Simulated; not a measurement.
**Single-point calculation of Mo2Pb**

System: Mo2Pb (6 atoms in the cell).
Method: DFT PBE, scalar-relativistic, plane waves, PAW, no spin polarisation.

The structure was made by swapping elements on the sites of another compound; it need not be a known phase. It belongs to a series of runs on one base structure; here: cuprite type (Pn-3m, No. 224). Figures and captions count atoms from 1; the log counts them from 0 in places.

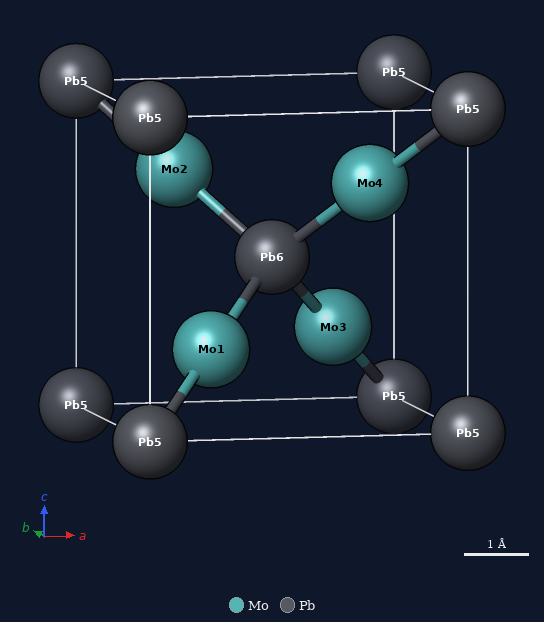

**Figure 1.** The input geometry (ball-and-stick view of the cell of the calculation, seen slightly off an axis; atoms are numbered from 1 in the order of the input).

### Results in brief

```tsv
quantity	value
outcome	converged
space group (tolerance 0.01 Å)	Pn-3m (224)
electrons treated	84
free energy	−43605.9186 eV
Fermi energy	13.543 eV
gap on the k-point mesh	none (metallic)
pressure	53.91 GPa
largest force (length of the vector)	under 0.001 eV/Å
hardware	1 thread of Intel Xeon (Sapphire Rapids), 192 GiB of memory available, shared host
wall time	6.7 s
peak memory	0.44 GiB
```

### Remarks

Spin–orbit coupling is left out, which matters for Pb. The cell is under a pressure of 54 GPa at this level, so it is not at its equilibrium volume.

### The input
```yaml
crystal:
  lattice:
    - [5.1455470698, 0.0, 0.0]
    - [0.0, 5.1455470698, 0.0]
    - [0.0, 0.0, 5.1455470698]
  atoms:
    - { symbol: Mo, position: [0.25, 0.25, 0.25] }
    - { symbol: Mo, position: [0.25, 0.75, 0.75] }
    - { symbol: Mo, position: [0.75, 0.75, 0.25] }
    - { symbol: Mo, position: [0.75, 0.25, 0.75] }
    - { symbol: Pb, position: [0.0, 0.0, 0.0] }
    - { symbol: Pb, position: [0.5, 0.5, 0.5] }
basis:
  ecutwfc: 420
kpoints:
  mp_grid: { grid: [4, 4, 4] }
hamiltonian:
  xc: pbe
scf:
  occupations: { method: gaussian, width: 0.1 }
  lower_state_search: "off"
output:
  forces: true
  stress: true
  eigenvalues: true
```

Launched with:
```bash
dft run input.yaml --threads 1 --pin off --max-ram 2560MiB --backend cpu --events-out ev --progress --plain --runs-dir out
```

### The program's output
```
Engine: dft, x86_64-unknown-linux-gnu
Pseudopotentials: kind: paw
Pseudopotential: Mo, paw, valence charge 14, recommended cutoff 420 eV (normal), Mo.paw
Pseudopotential: Pb, paw, valence charge 14, recommended cutoff 420 eV (normal), Pb.paw
Functional definition: PBE
  parameter kappa = 0.804
  parameter beta = 0.06672455060314922
  exchange = pbe_x(kappa = kappa, mu = beta*pi^2/3)
  correlation = pbe_c(beta = beta)
Crystal: 6 atoms, lattice volume = 136.237 Å³
Basis set: ecut = 420 eV, 2601 PW (Γ), exchange–correlation on 72×72×72 points (8 copies of the dense FFT grid, shifted against one another)
Bands: 51, of which v1, the nominal top of the filled ones, is band 42 counted from 1 (41 counted from 0)
Symmetry: 48 space group operations
Space group: Pn-3m (ITA 224), of the structure as read, at distance tolerance 5.1e-5 Å
k-points: 10 of 64
Non-local potential: Mo, projectors of the file, l = 0: 3, l = 1: 2, l = 2: 2, l = 3: 1
Non-local potential: Pb, projectors of the file, l = 0: 2, l = 1: 2, l = 2: 2, l = 3: 2
PAW form: soft (Blöchl's): semilocal exchange-correlation on the pseudo side does not see the compensation charge
PAW one-centre angular grid: Mo, 590 points (default); XC on 64 Gauss nodes
PAW one-centre angular grid: Pb, 590 points (default); XC on 64 Gauss nodes
Initial density: superposition of atomic densities (neutral atoms: chi_scale 0, normalization atom), corrected by the library's trained network
Initial wavefunctions: pseudopotential atomic-orbital guess
Functional: x = pbe(κ = 0.804, μ = 0.2195149727645171), c = pbe(β = 0.06672455060314922)
SCF iter   1: F=—  HF=-43605.924065 eV  |F-HF|=—  |Δ(HF+E_count)|=         —  Δρ=6.43e-3  dr2=5.23e-2  ethr=1.77e-3  ⟨swp⟩=8.8  Hψ=2350  notcnv=0
preconditioner: auto → Kerker (q_TF=auto, 2.517 Å⁻¹)  [metal: Δε(μ)=0.022 eV  Ē_g=9.566 eV  σ=0.100 eV  W_gap=0.13  n_scr=32 (ndim 8)  ℏωp=22.9 eV  f_vac=0.000  D(μ)=16.88/eV (n_scr^D=250)]
SCF iter   2: F=—  HF=-43605.919560 eV  |F-HF|=—  |Δ(HF+E_count)|=   4.50e-3  Δρ=3.51e-3  dr2=1.78e-2  ethr=6.23e-5  ⟨swp⟩=2.2  Hψ=748  notcnv=0  defer=4
SCF iter   3: F=—  HF=-43605.918639 eV  |F-HF|=—  |Δ(HF+E_count)|=   9.21e-4  Δρ=6.51e-4  dr2=1.03e-3  ethr=2.12e-5  ⟨swp⟩=2.0  Hψ=652  notcnv=0  defer=4
SCF iter   4: F=—  HF=-43605.918619 eV  |F-HF|=—  |Δ(HF+E_count)|=   1.97e-5  Δρ=2.61e-4  dr2=6.96e-5  ethr=1.23e-6  ⟨swp⟩=2.5  Hψ=755  notcnv=0  defer=4
SCF iter   5: F=—  HF=-43605.918646 eV  |F-HF|=—  |Δ(HF+E_count)|=   2.64e-5  Δρ=7.14e-5  dr2=8.91e-6  ethr=8.29e-8  ⟨swp⟩=2.1  Hψ=881  notcnv=0  defer=4
SCF iter   6: F=—  HF=-43605.918644 eV  |F-HF|=—  |Δ(HF+E_count)|=   1.36e-6  Δρ=1.54e-5  dr2=2.88e-7  ethr=1.06e-8  ⟨swp⟩=2.3  Hψ=748  notcnv=0  defer=4
SCF iter   7: F=-43605.918644 eV  HF=-43605.918644 eV  |F-HF|=1.27e-8  |Δ(HF+E_count)|=   1.16e-7  Δρ=4.74e-6  dr2=3.48e-8  ethr=1.19e-10  ⟨swp⟩=12.6  Hψ=2312  notcnv=0
SCF 1 converged in 7 iterations: F = -43605.918644 eV  dr2 = 3.48e-8
  greatest PAW one-centre occupation: 0.998 electrons in one spin orbital (limit 2), on the Mo atom at site 3 (counted from 0), in its partial waves of l = 0
SCF converged after 7 iterations
Free energy (F): -43605.918644 eV
Harris-Foulkes:  -43605.918644 eV  (|F-HF|=1.27e-8)
Internal energy: -43605.834527 eV  (E = F + TS)
E sigma→0 (E₀):  -43605.876586 eV
Entropy (-TS):   -0.084118 eV (-14.020 meV/atom)
Fermi energy:    13.542707 eV
--- Per-component energies (eV) ---
  E_band       = -633.600968
  E_kinetic    = 2393.916510
  E_local      = -7289.882041  (includes V_loc(G=0)·N_el)
  E_nonlocal   = 1297.247647
  E_hartree    = 2708.895991
  E_xc         = -1177.760511
  E_vxc        = -1184.041164  (∫ρ·V_xc dr)
  E_paw        = -33632.821146  (= ΣΔE_a)
  E_vpaw       = -1268.646595  (= ΣTr[D̂ρ^β])
  E_aug_tail   = 0.000272  (compensation charges beyond the density's cutoff)
  E_ewald      = -7905.431248
  E_smearing   = -0.084118  (= −TS)
  E_closure    = -0.000000  (closes the sum)
  Σ components = -43605.918644   (vs F -43605.918644, Δ=0.00e0)
--- Forces (eV/Å), atoms counted from 1 ---
  atom   1  Mo     0.00000000    -0.00000000    -0.00000000
  atom   2  Mo     0.00000000     0.00000000     0.00000000
  atom   3  Mo     0.00000000    -0.00000000     0.00000000
  atom   4  Mo     0.00000000     0.00000000    -0.00000000
  atom   5  Pb     0.00000000     0.00000000     0.00000000
  atom   6  Pb     0.00000000     0.00000000    -0.00000000
  max |Σ_I F_I| component: 1.45e-28 eV/Å
--- Stress (GPa, compression-positive) ---
       53.907376      -0.000000       0.000000
       -0.000000      53.907376       0.000000
        0.000000       0.000000      53.907376
  P = ⅓ Tr σ = 53.9074 GPa (539.074 kbar)
--- Band table (eV; the first three rows and the last of 10) ---
  k-point 0: bands = ["-47.2167", "-47.1994", "-47.1994", "-47.1994", "-22.1222", "-22.0121", "-22.0121", "-22.0121", "-21.2629", "-21.2629", "-21.1894", "-21.1894", "-21.1894", "-21.1755", "-21.1755", "-21.1755", "-4.7522", "-4.7522", "-4.7522", "-4.4181", "-4.4181", "-4.2065", "-4.2065", "-4.0138", "-4.0138", "-4.0138", "2.1701", "5.9914", "9.0015", "9.0015", "9.0015", "10.0714", "12.0321", "12.0321", "12.7565", "12.7565", "12.7565", "13.6490", "13.6490", "13.6490", "14.0116", "14.0116", "14.4426", "14.4426", "14.4427", "15.0408", "15.0408", "15.0446", "15.0446", "15.0446", "15.5668"]
  k-point 1: bands = ["-47.2142", "-47.2019", "-47.1994", "-47.1994", "-22.1064", "-22.0285", "-22.0121", "-22.0121", "-21.2522", "-21.2503", "-21.2003", "-21.1886", "-21.1881", "-21.1881", "-21.1771", "-21.1771", "-4.7215", "-4.7215", "-4.6641", "-4.3939", "-4.3875", "-4.2378", "-4.2323", "-4.1345", "-4.0524", "-4.0524", "2.6001", "5.1511", "9.4434", "9.4434", "9.7158", "10.3701", "11.8630", "12.1933", "12.2866", "12.2866", "12.5150", "13.2003", "13.2003", "13.3821", "13.5620", "13.6316", "13.9978", "13.9978", "13.9990", "14.1164", "14.8295", "14.8295", "14.9157", "15.6119", "16.5339"]
  k-point 2: bands = ["-47.2080", "-47.2080", "-47.1994", "-47.1994", "-22.0677", "-22.0677", "-22.0120", "-22.0120", "-21.2263", "-21.2263", "-21.2196", "-21.2196", "-21.1864", "-21.1864", "-21.1791", "-21.1791", "-4.6868", "-4.6868", "-4.4461", "-4.4461", "-4.3130", "-4.3130", "-4.2827", "-4.2827", "-4.0948", "-4.0948", "3.7288", "3.7288", "10.5554", "10.5554", "10.6945", "10.6945", "10.7814", "10.7814", "11.7223", "11.7223", "12.6780", "12.6780", "13.1125", "13.1125", "13.5473", "13.5473", "13.5782", "13.5782", "13.9846", "13.9846", "14.6340", "14.6340", "15.3445", "15.3445", "16.7419"]
  k-point 9: bands = ["-47.2094", "-47.2018", "-47.2018", "-47.2018", "-22.1275", "-22.0108", "-22.0108", "-22.0108", "-21.2473", "-21.2473", "-21.2473", "-21.1892", "-21.1892", "-21.1680", "-21.1680", "-21.1680", "-4.7346", "-4.7346", "-4.7346", "-4.4194", "-4.4194", "-4.1964", "-4.1964", "-4.0326", "-4.0326", "-4.0326", "2.5902", "5.6017", "9.4020", "9.4020", "9.4020", "11.6942", "11.6942", "11.6942", "12.0340", "12.0340", "12.0340", "12.9368", "12.9368", "12.9368", "13.1014", "13.1014", "13.9649", "13.9649", "13.9649", "14.7477", "14.7477", "14.7477", "14.8867", "14.8867", "16.0773"]
```

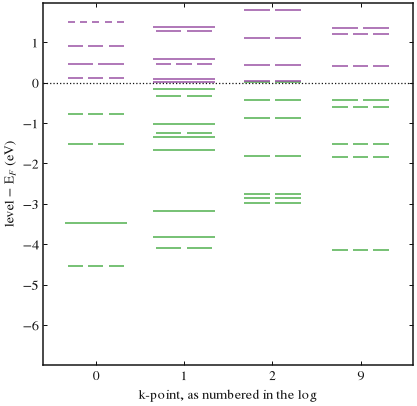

**Figure 2.** Kohn–Sham levels near the Fermi level (dotted) at the few k-points that the log prints; levels within 0.02 eV of each other stand side by side. The system is metallic on the full mesh.
